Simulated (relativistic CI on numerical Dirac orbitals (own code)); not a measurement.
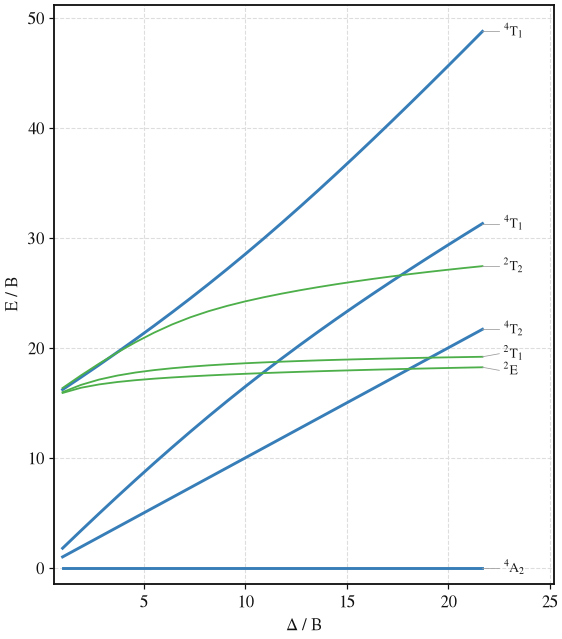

Term energies above the ground term against the cubic field splitting, with B = 850 cm⁻¹, C = 3,120 cm⁻¹. Parametric ligand-field model of a d shell (Racah B and C, crystal field, no spin-orbit coupling), computed by exact diagonalisation. Parity subscripts are left off.

> For which dⁿ configuration and site is this Tanabe–Sugano diagram drawn?

d⁷ in a tetrahedral field (d³ in an octahedral field gives the same diagram). The ground term is ⁴A₂ over the whole range. At Δ/B = 20.8 the lowest spin-allowed transitions from ⁴A₂ go to ⁴T₂ at 17,700 cm⁻¹ (566 nm), ⁴T₁ at 25,700 cm⁻¹ (388 nm) and ⁴T₁ at 40,000 cm⁻¹ (250 nm).
